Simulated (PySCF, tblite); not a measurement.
# Pyrrole (C4H5N): isotopologues and vibrational averages

Aim: rotational constants, zero-point energies and shieldings of isotopologues of Pyrrole (C4H5N) (`c1cc[nH]c1`).

Programs: PySCF 2.14.0 with density-fitted response routines of our own, and tblite 0.8.0. All values are computed, except where a source is named. Atoms count from 0 throughout.

### 1 The starting structure

10 atoms, charge 0, multiplicity 1; geometry from: force field or distance geometry start.

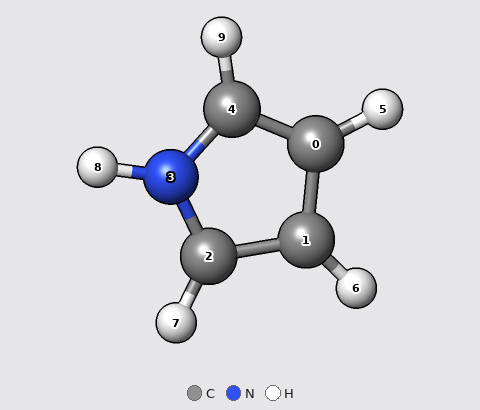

The starting geometry (carbon grey, nitrogen blue, hydrogen white), atoms numbered.

### 2 GFN2-xTB relaxation, lowest of a short conformer search

Job settings and geometry (Å):

```
{"job": {"xc": "GFN2-xTB", "basis": "xTB", "kind": "relax"}, "charge": 0, "multiplicity": 1}
C      0.003400     1.167300    -0.023200
C     -1.147300     0.362100    -0.020700
C     -0.625100    -0.983300     0.034500
N      0.698900    -0.905200    -0.048900
C      1.084900     0.357100    -0.009800
H     -0.060500     2.258100    -0.042200
H     -2.159200     0.657500     0.026700
H     -1.230700    -1.866800     0.063900
H      1.377600    -1.760900    -0.017900
H      2.093300     0.732800    -0.052600
```

The run is started by

```console
$ OMP_NUM_THREADS=1 python ens_run.py task.json out
```

This one command runs the whole study; its stages follow in the order run.

Standard output:

```text
step      E/eV     max force
  0    -381.02406    3.919
  1    -381.27826    2.449
  2    -381.36348    0.669
  3    -381.38687    0.604
  4    -381.41095    0.358
  5    -381.41540    0.197
  6    -381.41936    0.176
  7    -381.42289    0.168
  8    -381.42488    0.138
  9    -381.42565    0.066
 10    -381.42582    0.031
 11    -381.42589    0.025
 12    -381.42592    0.018
 13    -381.42594    0.012
 14    -381.42595    0.014
 15    -381.42598    0.014
 16    -381.42599    0.012
 17    -381.42600    0.009
 18    -381.42601    0.006
 19    -381.42601    0.006
 20    -381.42601    0.006
 21    -381.42602    0.005
 22    -381.42602    0.003
```

Gain 0.402 eV; displacement 0.05 Å root mean square.

### 3 Tight optimisation and Hessian

Job settings and geometry (Å):

```
{"job": {"xc": "B3LYP", "basis": "pcSseg-1", "grid": 2, "temperatures": [200, 500], "kind": "geom"}, "charge": 0, "multiplicity": 1}
C     -0.019642     1.187112    -0.025626
C     -1.136162     0.328001     0.008860
C     -0.659554    -0.953351     0.018306
N      0.697613    -0.900190    -0.009057
C      1.096762     0.398033    -0.036280
H     -0.041854     2.258721    -0.041116
H     -2.166366     0.623835     0.024424
H     -1.181971    -1.889414     0.041868
H      1.311301    -1.697382    -0.011062
H      2.135404     0.663252    -0.060429
```

Standard output:

```text
step   0  E = -5718.5148375 eV  max force = 0.55839
step   1  E = -5718.5448310 eV  max force = 0.10288
step   2  E = -5718.5450391 eV  max force = 0.00672
step   3  E = -5718.5450422 eV  max force = 0.00037
step   4  E = -5718.5450422 eV  max force = 0.00037
step   5  E = -5718.5450422 eV  max force = 0.00008
harmonic wavenumbers (cm-1): 500.2 631.3 642.7 694.0 729.1 842.6 878.6 890.5 899.6 1030.2 1062.8 1089.1 1156.8 1172.1 1307.0 1419.2 1455.0 1499.2 1574.0 3224.9 3235.8 3251.1 3256.7 3647.3
```

Run time: 5.9 min. Hardware: 1 thread of Intel Xeon Platinum 8488C, shared host; peak memory 0.59 GiB.

### 4 Displacements along the modes, parent

Job settings and geometry (Å):

```
{"job": {"xc": "B3LYP", "basis": "pcSseg-1", "grid": 2, "temperatures": [200, 500], "kind": "vib", "mass_numbers": [12, 12, 12, 14, 12, 1, 1, 1, 1, 1]}, "charge": 0, "multiplicity": 1}
C     -0.018264     1.197089    -0.025906
C     -1.146180     0.329149     0.008903
C     -0.671833    -0.963080     0.018288
N      0.700006    -0.903217    -0.009628
C      1.109296     0.407508    -0.036688
H     -0.032280     2.279007    -0.041313
H     -2.188398     0.619835     0.025249
H     -1.190414    -1.911139     0.042307
H      1.315041    -1.702444    -0.010177
H      2.158555     0.665910    -0.061147
```

Standard output:

```text
mode    cm-1    km/mol   phi_rrr   E(+)/cm-1  E(-)/cm-1
  1    500.25    81.37       0.1     107.41     107.41
  2    631.33     0.00      -0.1     113.66     113.67
  3    642.68     0.02      -0.1     115.95     115.96
  4    694.01     0.01      -0.6     128.03     128.09
  5    729.07   155.31       0.4     132.98     132.95
  6    842.64     2.72       0.5     152.88     152.85
  7    878.62     1.34      -0.1     158.18     158.19
  8    890.50     0.00      -0.1     161.72     161.73
  9    899.62     0.27       5.6     162.19     161.79
 10   1030.19    31.05     -45.1     184.14     187.38
 11   1062.77    28.96      -0.0     191.52     191.53
 12   1089.06     9.92     -60.8     194.00     198.38
 13   1156.80     2.39       0.7     208.73     208.67
 14   1172.11     2.81    -131.1     206.35     215.78
 15   1306.95     1.27      -0.3     235.64     235.45
 16   1419.17     4.08     -53.2     253.75     257.58
 17   1454.97     5.94      -0.1     262.32     262.38
 18   1499.21     7.40     -20.7     269.22     270.71
 19   1574.03     4.23       0.1     283.62     283.64
 20   3224.88     2.47      12.5     583.01     582.11
 21   3235.75     1.65    -601.3     562.38     605.60
 22   3251.13     1.31     -12.0     586.97     587.83
 23   3256.73     0.03    1031.4     624.85     550.67
 24   3647.34    75.13    2343.9     747.80     579.68
```

Wall time 6.4 min (1 thread of Intel Xeon Platinum 8488C, shared host); peak memory 0.59 GiB.

### 5 Displacements along the modes, 2H at atom 5

Changed since step 4:

```diff
@@ -1,2 +1,2 @@
-{"job": {"xc": "B3LYP", "basis": "pcSseg-1", "grid": 2, "temperatures": [200, 500], "kind": "vib", "mass_numbers": [12, 12, 12, 14, 12, 1, 1, 1, 1, 1]}, "charge": 0, "multiplicity": 1}
+{"job": {"xc": "B3LYP", "basis": "pcSseg-1", "grid": 2, "temperatures": [200, 500], "kind": "vib", "mass_numbers": [12, 12, 12, 14, 12, 2, 1, 1, 1, 1]}, "charge": 0, "multiplicity": 1}
 C     -0.018264     1.197089    -0.025906
```

Standard output:

```text
mode    cm-1    km/mol   phi_rrr   E(+)/cm-1  E(-)/cm-1
  1    496.42    60.34       0.1     104.17     104.17
  2    564.55    50.09       0.0     102.53     102.53
  3    642.38     0.15       0.1     115.87     115.86
  4    657.19    33.20       0.1     118.87     118.86
  5    703.22    50.00       1.0     129.87     129.77
  6    790.96     6.20       3.4     143.30     143.05
  7    796.70    26.00       0.3     145.93     145.91
  8    866.42     1.53      -2.9     155.89     156.10
  9    866.51     5.57      -6.5     158.00     158.47
 10    916.83     5.43      -0.4     165.05     165.07
 11   1042.77    32.26       9.4     188.35     187.69
 12   1082.79    18.58      53.3     197.08     193.24
 13   1154.62     2.53     -68.2     205.71     210.61
 14   1156.09     4.61     149.2     213.63     202.89
 15   1269.52     4.02     -14.8     228.14     229.39
 16   1404.73     2.09      67.4     255.52     250.62
 17   1452.34     5.59      25.6     262.73     260.94
 18   1491.59     8.95     -30.2     267.52     269.70
 19   1558.75     4.04      36.3     282.22     279.56
 20   2398.94     1.06   -1198.1     391.60     477.66
 21   3230.61     1.88    1275.4     631.05     539.50
 22   3249.03     0.55    1659.5     648.97     529.86
 23   3254.09     0.57    1427.1     640.18     537.66
 24   3647.34    75.12    2343.9     747.80     579.68
```

Wall time 6.5 min (1 thread of Intel Xeon Platinum 8488C, shared host); peak memory 0.59 GiB.

### 6 Vibrational averages by isotopologue

Job settings and geometry (Å):

```
{"job": {"xc": "B3LYP", "basis": "pcSseg-1", "grid": 2, "temperatures": [200, 500], "kind": "iso"}, "charge": 0, "multiplicity": 1}
C     -0.018264     1.197089    -0.025906
C     -1.146180     0.329149     0.008903
C     -0.671833    -0.963080     0.018288
N      0.700006    -0.903217    -0.009628
C      1.109296     0.407508    -0.036688
H     -0.032280     2.279007    -0.041313
H     -2.188398     0.619835     0.025249
H     -1.190414    -1.911139     0.042307
H      1.315041    -1.702444    -0.010177
H      2.158555     0.665910    -0.061147
```

Standard output:

```text
parent
  Be/MHz 9152.138 9024.822 4544.017
  B0/MHz 9078.511 8955.721 4507.232
  ZPE/cm-1 18044.9
  <sigma>(0 K)/ppm 60.702 60.705 53.272 80.729 53.274 24.788 24.789 24.458 23.735 24.458
2H at atom 5
  Be/MHz 9111.114 8288.472 4340.173
  B0/MHz 9038.642 8226.783 4305.797
  ZPE/cm-1 17347.2
  <sigma>(0 K)/ppm 60.956 60.839 53.280 80.816 53.400 24.862 24.788 24.459 23.740 24.457
```

Rotational constants (MHz) at equilibrium and in the ground state:

```
isotopologue                      Be                      B0  zero-point change (cm⁻¹)
      parent  9152.1, 9024.8, 4544.0  9078.5, 8955.7, 4507.2                       0.0
2H at atom 5  9111.1, 8288.5, 4340.2  9038.6, 8226.8, 4305.8                    -697.7
```

Shieldings of the first species (ppm): at equilibrium, the vibrational parts at 0 K, and the averages:

| atom | equilibrium | anharmonic | harmonic | 0 K | 200 K | 500 K |
| --- | --- | --- | --- | --- | --- | --- |
| C0 | 65.32 | -1.43 | -3.19 | 60.70 | 60.63 | 59.73 |
| C1 | 65.32 | -1.42 | -3.19 | 60.71 | 60.63 | 59.73 |
| C2 | 58.56 | -1.72 | -3.57 | 53.27 | 53.16 | 52.04 |
| N3 | 88.28 | -1.38 | -6.17 | 80.73 | 80.69 | 80.12 |
| C4 | 58.56 | -1.72 | -3.57 | 53.27 | 53.16 | 52.04 |
| H5 | 25.21 | -0.11 | -0.31 | 24.79 | 24.79 | 24.75 |
| H6 | 25.21 | -0.11 | -0.31 | 24.79 | 24.79 | 24.75 |
| H7 | 24.90 | -0.11 | -0.33 | 24.46 | 24.45 | 24.42 |
| H8 | 24.14 | 0.02 | -0.43 | 23.74 | 23.74 | 23.76 |
| H9 | 24.90 | -0.11 | -0.33 | 24.46 | 24.45 | 24.42 |

Isotope effects on the shieldings at 0 K (ppb; positive means more shielded):

```
atom  2H at atom 5
  C0           254
  C1           134
  C2             7
  N3            87
  C4           126
  H5            74
  H6             0
  H7             1
  H8             5
  H9            -1
```

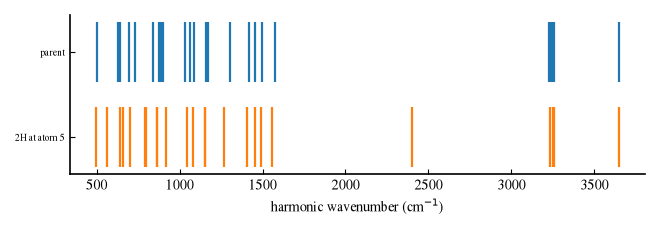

Harmonic wavenumbers of each isotopologue.

### 7 Results

```
                  quantity                       value
               point group                         C2v
   B0 of the first species  9078.5, 8955.7, 4507.2 MHz
         zero-point energy                  18045 cm⁻¹
zero-point change of σ(N3)                   -7.55 ppm
```

**Reading.** Zero-point motion changes the shielding of N3 most, by -7.55 ppm. The largest secondary isotope effect is 254 ppb on C0, 1 bond from the change (2H at atom 5).
